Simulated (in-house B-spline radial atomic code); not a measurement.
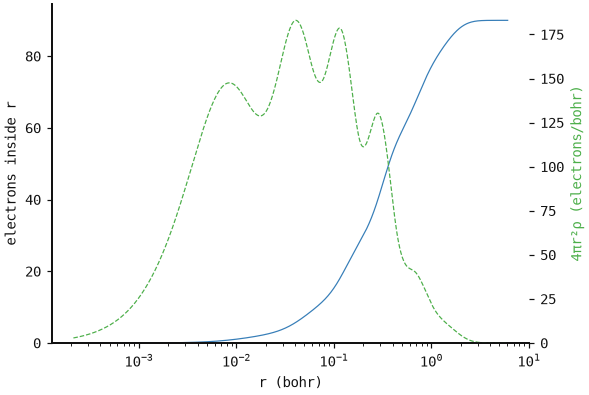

System: the Pu⁴⁺ ion, configuration [Xe] 4f14 5d10 5f5 6s2 6p5 (5f5/2: 2.1429, 5f7/2: 2.8571, 6p1/2: 1, 6p3/2: 4). Method: Dirac-Hartree-Fock, average of configuration, Fermi nucleus, basis-set limit; computed with an in-house B-spline radial code.

```
Z = 94
electrons = 90.0
configuration = 1s2 2s2 2p6 3s2 3p6 3d10 4s2 4p6 4d10 4f14 5s2 5p6 5d10 5f5 6s2 6p-1 6p+4
hamiltonian = dirac
method = hf
spin_polarised = False
nucleus = fermi
rms_radius = 5.8948
mass_number = 244
atomic_mass = 244.064204401
speed_of_light = 137.035999084
```

The plot shows the number of electrons inside radius r (solid) and the radial density 4πr²ρ (dashed).

**Read the plot.**

The count levels off at 90 electrons. Half of them lie within 0.322 bohr, 90 % within 1.22 bohr and 99 % within 2.33 bohr. The radial density has minima at 0.017, 0.072 and 0.20 bohr, where the count stands at 2.1, 10.9 and 30.1; these part the shells that the density resolves.

The calculation behind this took 2 s on one thread (processor not recorded).
